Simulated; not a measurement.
Run report: Cu, geometry relaxation

System: Cu (P6₃/mmc, 2 atoms in the cell).
Method: DFT PBE, spin-orbit coupling, plane waves, PAW.

The structure was built on a prototype by a generator; it need not be a known phase. It belongs to a series of runs on one base structure; here: volume 11.923 Å³/atom. Figures and captions count atoms from 1; the log counts them from 0 in places.

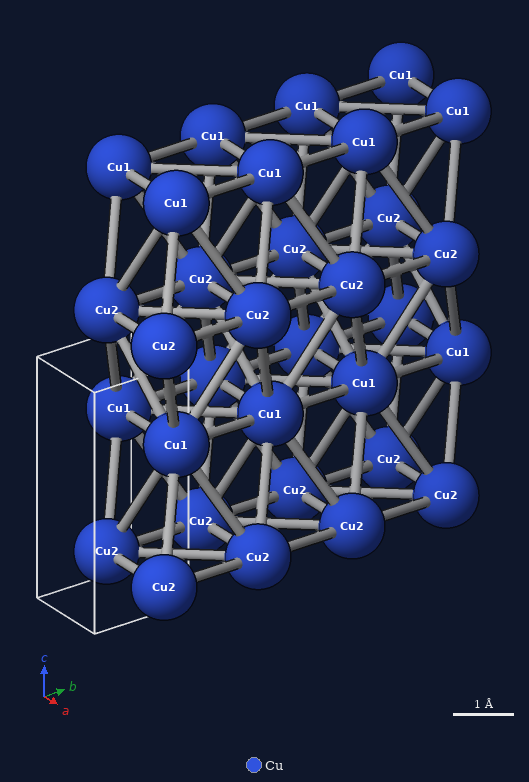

Fig. 1: The structure as given in the input (ball-and-stick view of the cell of the calculation, repeated 2 × 4 × 2, seen slightly off an axis; atoms are numbered from 1 in the order of the input). Near neighbours in the crystal (not all of them lie inside the picture): Cu has 12 Cu at 2.56 Å.

Input:
```yaml
crystal:
  lattice:
    - [2.564918407, 0.0, 0.0]
    - [-1.2824592035, 2.2212844991, 0.0]
    - [0.0, 0.0, 4.1853131823]
  atoms:
    - { symbol: Cu, position: [0.3333333333, 0.6666666667, 0.75] }
    - { symbol: Cu, position: [0.6666666667, 0.3333333333, 0.25] }
basis:
  ecutwfc: 600
  ecutrho_ratio: 5
kpoints:
  mp_grid: { grid: [18, 18, 10] }
hamiltonian:
  xc: pbe
scf:
  occupations: { method: gaussian, width: 0.05 }
output:
  forces: true
  stress: true
  eigenvalues: true
  populations: true
magnetization:
  noncollinear: true
  spin_orbit: true
relax:
  f_tol: 0.01
  max_steps: 40
  cell: { stress_tol: 0.1, fix: [volume] }
```

Output:
```
Engine: dft, aarch64-unknown-linux-gnu
Pseudopotentials: kind: paw_fr
Pseudopotential: Cu, paw_fr, valence charge 19, recommended cutoff 420 eV (normal), Cu.paw#standard-fr
Functional definition: PBE
  parameter kappa = 0.804
  parameter beta = 0.06672455060314922
  exchange = pbe_x(kappa = kappa, mu = beta*pi^2/3)
  correlation = pbe_c(beta = beta)
non-collinear run that drives no moment, with spin-orbit: no starting moment large enough to seed its density (crystal.atoms[].spin), no starting occupations that ask for one, no magnetisation constraint and no magnetic field, so the semilocal B_xc is pinned to zero
Crystal: 2 atoms, lattice volume = 23.845 Å³
Basis set: ecut = 600 eV, 785 PW (Γ), exchange–correlation on 48×48×80 points (8 copies of the dense FFT grid, shifted against one another)
Bands: 46, of which v1, the nominal top of the filled ones, is band 38 counted from 1 (37 counted from 0)
Symmetry: 24 space group operations + 24 with time reversal
Magnetic group: BNS 194.264 (UNI 1494), of the structure as read, at distance tolerance 2.9e-5 Å
k-points: 222 of 3240
Projection manifold: j_resolved (fully-relativistic pseudo-atomic orbitals)
Non-local potential: Cu, projectors of the file, l = 0: 3, l = 1: 4, l = 2: 6, l = 3: 2
PAW form: soft (Blöchl's): semilocal exchange-correlation on the pseudo side does not see the compensation charge
PAW one-centre angular grid: Cu, 590 points (default); XC on 64 Gauss nodes
Initial density: superposition of atomic densities (chi_scale 0.1, normalization cell)
Initial wavefunctions: pseudopotential atomic-orbital guess
Functional: x = pbe(κ = 0.804, μ = 0.2195149727645171), c = pbe(β = 0.06672455060314922)
SCF iter   1: F=—  HF=-13252.896917 eV  |F-HF|=—  |Δ(HF+E_count)|=         —  Δρ=2.59e-1  dr2=9.87e0  dr2_m=0.00e0 (ungated)  ethr=3.10e-3  |M|=0.00e0 ∫|m|=0.00e0 μB  |m|>n=0.0e0 m-floor=0.0e0 τ_xc=0.0e0  β_m=0.30  ⟨swp⟩=7.2  Hψ=23642  notcnv=0  defer=60
preconditioner: auto → none  [metal: Δε(μ)=0.001 eV  Ē_g=9.788 eV  σ=0.050 eV  W_gap=0.01  n_scr=8 (ndim 8)  ℏωp=35.7 eV  f_vac=0.000  D(μ)=1.98/eV (n_scr^D=22)  sad-step TF]
SCF iter   2: F=—  HF=-13251.467015 eV  |F-HF|=—  |Δ(HF+E_count)|=    1.43e0  Δρ=5.56e-2  dr2=6.58e-1  dr2_m=0.00e0 (ungated)  ethr=3.10e-3  |M|=0.00e0 ∫|m|=0.00e0 μB  |m|>n=0.0e0 m-floor=0.0e0 τ_xc=0.0e0  β_m=0.33  ⟨swp⟩=2.3  Hψ=10555  notcnv=0  defer=648
SCF iter   3: F=—  HF=-13251.187587 eV  |F-HF|=—  |Δ(HF+E_count)|=   2.79e-1  Δρ=3.45e-2  dr2=2.54e-1  dr2_m=0.00e0 (ungated)  ethr=1.73e-3  |M|=0.00e0 ∫|m|=0.00e0 μB  |m|>n=0.0e0 m-floor=0.0e0 τ_xc=0.0e0  β_m=0.50  ⟨swp⟩=2.0  Hψ=6205  notcnv=0  defer=650
SCF iter   4: F=—  HF=-13251.055289 eV  |F-HF|=—  |Δ(HF+E_count)|=   1.32e-1  Δρ=1.25e-2  dr2=1.36e-2  dr2_m=0.00e0 (ungated)  ethr=6.69e-4  |M|=0.00e0 ∫|m|=0.00e0 μB  |m|>n=0.0e0 m-floor=0.0e0 τ_xc=0.0e0  β_m=0.75  ⟨swp⟩=2.0  Hψ=7688  notcnv=0  defer=652
SCF iter   5: F=—  HF=-13251.068839 eV  |F-HF|=—  |Δ(HF+E_count)|=   1.35e-2  Δρ=3.19e-3  dr2=1.11e-3  dr2_m=0.00e0 (ungated)  ethr=3.59e-5  |M|=0.00e0 ∫|m|=0.00e0 μB  |m|>n=0.0e0 m-floor=0.0e0 τ_xc=0.0e0  β_m=0.81  ⟨swp⟩=2.0  Hψ=8524  notcnv=0  defer=652
SCF iter   6: F=—  HF=-13251.068734 eV  |F-HF|=—  |Δ(HF+E_count)|=   1.05e-4  Δρ=1.34e-4  dr2=1.89e-6  dr2_m=0.00e0 (ungated)  ethr=2.92e-6  |M|=0.00e0 ∫|m|=0.00e0 μB  |m|>n=0.0e0 m-floor=0.0e0 τ_xc=0.0e0  β_m=0.90  ⟨swp⟩=2.0  Hψ=7142  notcnv=0  defer=652
SCF iter   7: F=—  HF=-13251.068736 eV  |F-HF|=—  |Δ(HF+E_count)|=   2.90e-6  Δρ=6.13e-6  dr2=4.63e-9  dr2_m=0.00e0 (ungated)  ethr=2.63e-10  |M|=0.00e0 ∫|m|=0.00e0 μB  |m|>n=0.0e0 m-floor=0.0e0 τ_xc=0.0e0  β_m=0.89  ⟨swp⟩=9.1  Hψ=23915  notcnv=0
SCF iter   8: F=-13251.068736 eV  HF=-13251.068736 eV  |F-HF|=2.44e-10  |Δ(HF+E_count)|=   1.93e-9  Δρ=1.99e-6  dr2=5.65e-10  dr2_m=0.00e0 (ungated)  ethr=1.22e-11  |M|=0.00e0 ∫|m|=0.00e0 μB  |m|>n=0.0e0 m-floor=0.0e0 τ_xc=0.0e0  ⟨swp⟩=1.6  Hψ=15008  notcnv=0
SCF 1 converged in 8 iterations: F = -13251.068736 eV  dr2 = 5.65e-10
  greatest PAW one-centre occupation: 1.000 electrons in one spin orbital (limit 2), on the Cu atom at site 1 (counted from 0), in its partial waves of l = 0
relax step   1: F+E_penalty+E_count = -13251.06873650 eV  Δ(F+E_penalty+E_count) = +0.000e0 eV  max|allowed force component| = 1.677e-17 eV/Å  Δτ_max = 0.0000 Å  P = +0.506 GPa  Ω = 23.845 Å³  fix = [volume]  reactions: volume +0.506 GPa  (8 SCF iters, dr2 threshold 1.00e-7 eV, accepted)
Projection manifold: j_resolved (fully-relativistic pseudo-atomic orbitals)
Initial density: handed on by an earlier stage of this run
Initial wavefunctions: pseudopotential atomic-orbital guess (no wavefunctions were taken with the density)
iter 1 solved again at ethr=7.26e-7 eV; its pass at ethr=3.10e-3 eV (dr2=2.76e-4 eV) is discarded
SCF iter   1: F=—  HF=-13251.068739 eV  |F-HF|=—  |Δ(HF+E_count)|=         —  Δρ=8.29e-7  dr2=1.08e-10  dr2_m=0.00e0 (ungated)  ethr=7.26e-7  |M|=0.00e0 ∫|m|=0.00e0 μB  |m|>n=0.0e0 m-floor=0.0e0 τ_xc=0.0e0  β_m=0.30  ⟨swp⟩=2.1  Hψ=34446  notcnv=0
eigensolver tolerance schedule: the retry pair's looser diagonalisation over-reported the residual by 2553539.55 of it (diagonalisation noise at an unbounded share of the residual, at the tolerance the schedule requests for it); recorded, not acted on — ethr = c·dr2/N_el stays at c = 1.0e-1
preconditioner: auto → none  [metal: Δε(μ)=0.018 eV  Ē_g=10.768 eV  σ=0.050 eV  W_gap=0.20  n_scr=8 (ndim 8)  ℏωp=35.7 eV  f_vac=0.000  D(μ)=0.95/eV (n_scr^D=2)]
SCF iter   2: F=—  HF=-13251.068736 eV  |F-HF|=—  |Δ(HF+E_count)|=   2.34e-6  Δρ=1.88e-6  dr2=4.74e-10  dr2_m=0.00e0 (ungated)  ethr=1.00e-12  |M|=0.00e0 ∫|m|=0.00e0 μB  |m|>n=0.0e0 m-floor=0.0e0 τ_xc=0.0e0  β_m=0.30  ⟨swp⟩=3.4  Hψ=13448  notcnv=0
SCF iter   3: F=-13251.068736 eV  HF=-13251.068736 eV  |F-HF|=7.28e-12  |Δ(HF+E_count)|=  5.64e-11  Δρ=5.17e-7  dr2=2.93e-11  dr2_m=0.00e0 (ungated)  ethr=1.00e-12  |M|=0.00e0 ∫|m|=0.00e0 μB  |m|>n=0.0e0 m-floor=0.0e0 τ_xc=0.0e0  ⟨swp⟩=2.5  Hψ=17205  notcnv=0
SCF 2 converged in 3 iterations: F = -13251.068736 eV  dr2 = 2.93e-11
relax step   2: F+E_penalty+E_count = -13251.06873650 eV  Δ(F+E_penalty+E_count) = -1.710e-10 eV  max|allowed force component| = 1.735e-17 eV/Å  Δτ_max = 0.0000 Å  P = +0.506 GPa  Ω = 23.845 Å³  fix = [volume]  reactions: volume +0.506 GPa  stress off target by 1.82e-3 GPa on what of the cell is left free  SCF on the basis re-selected at this cell (its energy is not comparable with the rows above)  (3 SCF iters)
```

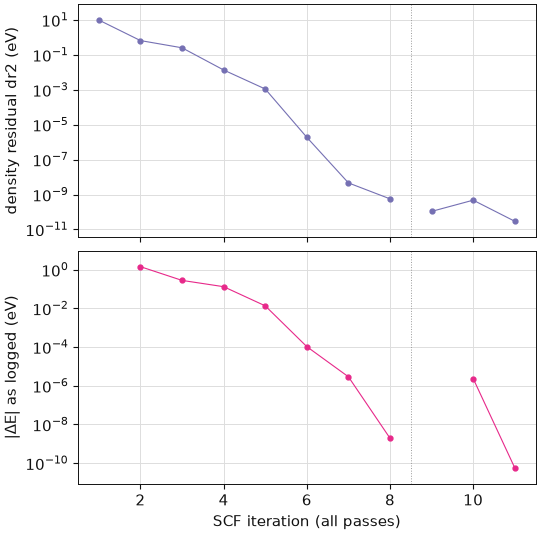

Fig. 2: Convergence of the self-consistent field: density residual dr2 and size of the energy change against the SCF iteration. The dotted lines part the SCF passes of the relaxation: geometry steps, rejected trials and re-solves on a re-selected basis. The passes take 8 and 3 iterations.

```
basis re-selected at this cell: Δ(F+E_penalty+E_count) = -1.710e-10 eV, ΔP = +0.000 GPa vs the last step (what re-selecting the basis moved, of the pressure what is left beyond the Pulay correction that the steps carried, after the strain that the cell walked since its last selection, with what the two solves' SCF thresholds leave and, on support functions, any second-order correction that the steps lacked; it is no measure of the basis error at this ecutwfc). This SCF's stress stands 1.82e-3 GPa from its target on what of the cell is left free (relax.cell.stress_tol is 1.00e-1 GPa) and its largest allowed force component is 1.73e-17 eV/Å (relax.f_tol is 1.00e-2 eV/Å): within both
SCF converged after 3 iterations
Magnetization: |M| = 0.0000 μB,  M = (+0.0000, +0.0000, +0.0000) μB
Absolute magnetization: 0.0000 μB (∫|m|)
  site 0: m = (+0.0000, +0.0000, +0.0000) μB, |m| = 0.0000 μB  (R = 1.06 Å)
  site 1: m = (+0.0000, +0.0000, +0.0000) μB, |m| = 0.0000 μB  (R = 1.06 Å)
Free energy (F): -13251.068736 eV
Harris-Foulkes:  -13251.068736 eV  (|F-HF|=7.28e-12)
Internal energy: -13251.067554 eV  (E = F + TS)
E sigma→0 (E₀):  -13251.068145 eV
Entropy (-TS):   -0.001182 eV (-0.591 meV/atom)
Fermi energy:    16.503333 eV
--- Per-component energies (eV) ---
  E_band       = -725.707065
  E_kinetic    = 599.556825
  E_local      = -8136.480876  (includes V_loc(G=0)·N_el)
  E_nonlocal   = 780.030998
  E_hartree    = 3583.808322
  E_xc         = -178.985426
  E_vxc        = -230.969457  (∫ρ·V_xc dr)
  E_paw        = -3327.122186  (= ΣΔE_a)
  E_vpaw       = -905.461924  (= ΣTr[D̂ρ^β])
  E_aug_tail   = 0.000157  (compensation charges beyond the density's cutoff)
  E_ewald      = -6571.875368
  E_smearing   = -0.001182  (= −TS)
  E_closure    = -0.000000  (closes the sum)
  Σ components = -13251.068736   (vs F -13251.068736, Δ=0.00e0)
--- Forces (eV/Å), atoms counted from 1 ---
  atom   1  Cu     0.00000000     0.00000000     0.00000000
  atom   2  Cu    -0.00000000    -0.00000000     0.00000000
  max |Σ_I F_I| component: 0.00e0 eV/Å
--- Stress (GPa, compression-positive) ---
        0.506485       0.000000       0.000000
        0.000000       0.506485       0.000000
        0.000000       0.000000       0.503750
  P = ⅓ Tr σ = 0.5056 GPa (5.056 kbar)
--- Band table (eV; the first three rows and the last of 222) ---
  k-point 0: bands = ["-95.9846", "-95.9846", "-95.9715", "-95.9715", "-55.1039", "-55.1039", "-55.0626", "-55.0626", "-52.5382", "-52.5382", "-52.4757", "-52.4757", "-52.4607", "-52.4607", "-52.4592", "-52.4592", "7.2251", "7.2251", "11.5214", "11.5214", "13.5264", "13.5264", "13.5487", "13.5487", "13.7129", "13.7129", "13.7561", "13.7561", "13.9662", "13.9662", "14.1094", "14.1094", "14.2167", "14.2167", "14.8165", "14.8165", "14.9484", "14.9484", "15.5454", "15.5454", "20.2785", "20.2785", "37.8235", "37.8235", "37.8972", "37.8972"]
  k-point 1: bands = ["-95.9843", "-95.9843", "-95.9718", "-95.9718", "-55.1029", "-55.1029", "-55.0636", "-55.0636", "-52.5363", "-52.5363", "-52.4753", "-52.4753", "-52.4626", "-52.4626", "-52.4596", "-52.4596", "7.3159", "7.3159", "11.4658", "11.4658", "13.5141", "13.5141", "13.5300", "13.5300", "13.7001", "13.7001", "13.7352", "13.7352", "13.9453", "13.9453", "14.1552", "14.1552", "14.2500", "14.2500", "14.8073", "14.8073", "14.9414", "14.9414", "15.1277", "15.1277", "20.9347", "20.9347", "37.8351", "37.8351", "37.9868", "37.9868"]
  k-point 2: bands = ["-95.9834", "-95.9834", "-95.9728", "-95.9728", "-55.0999", "-55.0999", "-55.0665", "-55.0665", "-52.5309", "-52.5309", "-52.4741", "-52.4741", "-52.4682", "-52.4682", "-52.4608", "-52.4608", "7.5859", "7.5859", "11.2565", "11.2565", "13.4810", "13.4810", "13.4894", "13.4894", "13.6626", "13.6626", "13.6959", "13.6959", "13.8888", "13.8888", "14.2628", "14.2628", "14.3129", "14.3129", "14.3384", "14.3384", "14.8178", "14.8178", "14.9179", "14.9179", "22.4625", "22.4625", "36.5500", "36.5500", "37.8952", "37.8952"]
  k-point 221: bands = ["-95.9683", "-95.9683", "-95.9683", "-95.9683", "-55.1134", "-55.1134", "-55.1130", "-55.1130", "-52.5446", "-52.5446", "-52.5253", "-52.5253", "-52.5114", "-52.5114", "-52.4925", "-52.4925", "12.6607", "12.6607", "12.7224", "12.7224", "12.7539", "12.7539", "12.8534", "12.8534", "13.2493", "13.2493", "13.4077", "13.4077", "14.0528", "14.0528", "14.2274", "14.2274", "14.8928", "14.8928", "14.9294", "14.9294", "20.5533", "20.5533", "20.5710", "20.5710", "22.0363", "22.0363", "22.0656", "22.0656", "23.3293", "23.3293"]
--- Relaxed structure (1 steps of the walk, 1 accepted, 1 SCFs on fresh bases) ---
  F+E_penalty+E_count = -13251.06873650 eV   max|allowed force component| = 1.735e-17 eV/Å   (the final SCF, on the basis selected at the relaxed cell)
  cell:  # Å, volume = 23.8455 Å³
    - [2.564918407002128, 0.0, 0.0]
    - [-1.282459203501064, 2.221284499098157, 0.0]
    - [0.0, 0.0, 4.1853131823]
  atoms:
    - { symbol: Cu, position: [0.3333333333333333, 0.6666666666666666, 0.75] }
    - { symbol: Cu, position: [0.6666666666666666, 0.3333333333333333, 0.25] }
--- Löwdin populations: 2 sites ---
  site symbol       q [e]
     0     Cu     18.8427
     1     Cu     18.8427
  spilling = 0.008278 (of n_electrons = 38.000000)
```

File populations.tsv:
```
# site	symbol	l	j	q
# orbitals = lowdin
# n_electrons = 38.000000
# spilling = 0.008278
0	Cu	0_3S	0.5	1.996365
0	Cu	0_4S	0.5	1.051133
0	Cu	1_3P	0.5	1.999733
0	Cu	1_3P	1.5	3.999408
0	Cu	2_3D	1.5	3.927614
0	Cu	2_3D	2.5	5.868466
1	Cu	0_3S	0.5	1.996365
1	Cu	0_4S	0.5	1.051133
1	Cu	1_3P	0.5	1.999733
1	Cu	1_3P	1.5	3.999408
1	Cu	2_3D	1.5	3.927614
1	Cu	2_3D	2.5	5.868466
```

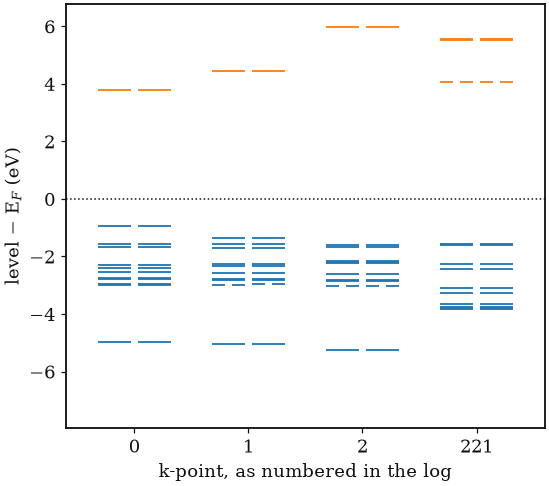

Fig. 3: Kohn–Sham levels near the Fermi level (dotted) at the few k-points that the log prints; levels within 0.02 eV of each other stand side by side. The system is metallic on the full mesh.

Results in brief:

| quantity | value |
| --- | --- |
| outcome | converged |
| space group (tolerance 0.01 Å) | P6₃/mmc (194) |
| electrons treated | 38 |
| free energy | −13251.0687 eV |
| Fermi energy | 16.503 eV |
| gap on the k-point mesh | none (metallic) |
| net moment of the cell | 0.00 μB |
| integrated absolute moment | 0.00 μB |
| pressure | 0.51 GPa |
| final volume | 23.85 Å³ |
| largest force (length of the vector) at the end | under 0.001 eV/Å |
| final cell | a = 2.565 Å, b = 2.565 Å, c = 4.185 Å, α = 90.00°, β = 90.00°, γ = 120.00° |
| hardware | 4 threads of an Arm (aarch64) CPU, shared host |
| wall time | 37 s (CPU time 2.4 min) |
| peak memory | 0.92 GiB |
